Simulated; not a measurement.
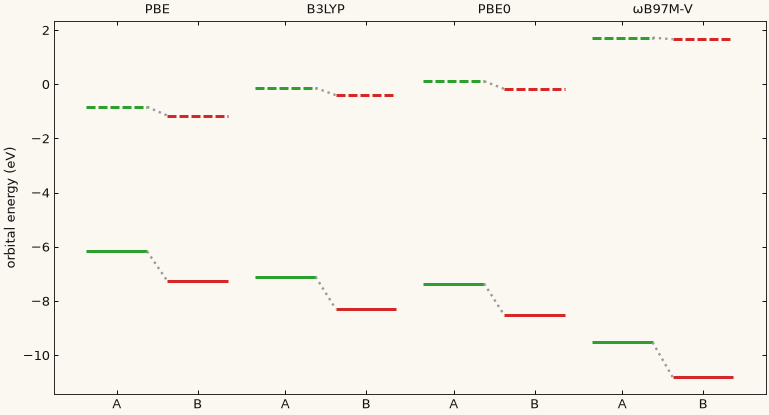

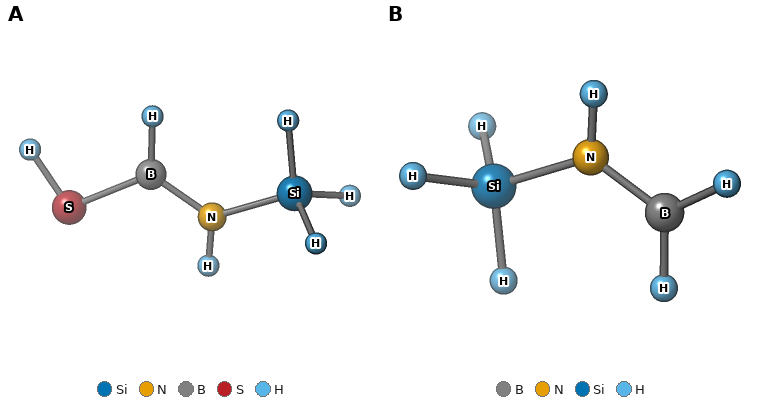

One change: A, BSiNH₆S (SMILES [SiH3]NBS), becomes B, BSiNH₆ (SMILES BN[SiH3]). SH on B is replaced by H. HOMO (solid) and LUMO (dashed) computed in def2-TZVPP at PBE0-D4/def2-TZVP geometries, both minima by their frequencies, gas phase. Empty levels above zero depend strongly on the basis.

What does the change do to HOMO and LUMO?

Answer. PBE: the HOMO falls by 1.10 eV, the LUMO falls by 0.32 eV, and the separation goes from 5.33 to 6.11 eV. B3LYP: the HOMO falls by 1.19 eV, the LUMO falls by 0.27 eV, and the separation goes from 6.97 to 7.89 eV. PBE0: the HOMO falls by 1.17 eV, the LUMO falls by 0.28 eV, and the separation goes from 7.47 to 8.35 eV. ωB97M-V: the HOMO falls by 1.29 eV, the LUMO falls by 0.06 eV, and the separation goes from 11.25 to 12.48 eV.

Do the functionals agree on the effect?

Answer. They agree on the direction for both levels; the HOMO shift lies between −1.29 and −1.10 eV and the LUMO shift between −0.32 and −0.06 eV, while the separations themselves differ by up to 6.4 eV between functionals.

Note: one conformer of each flexible molecule.
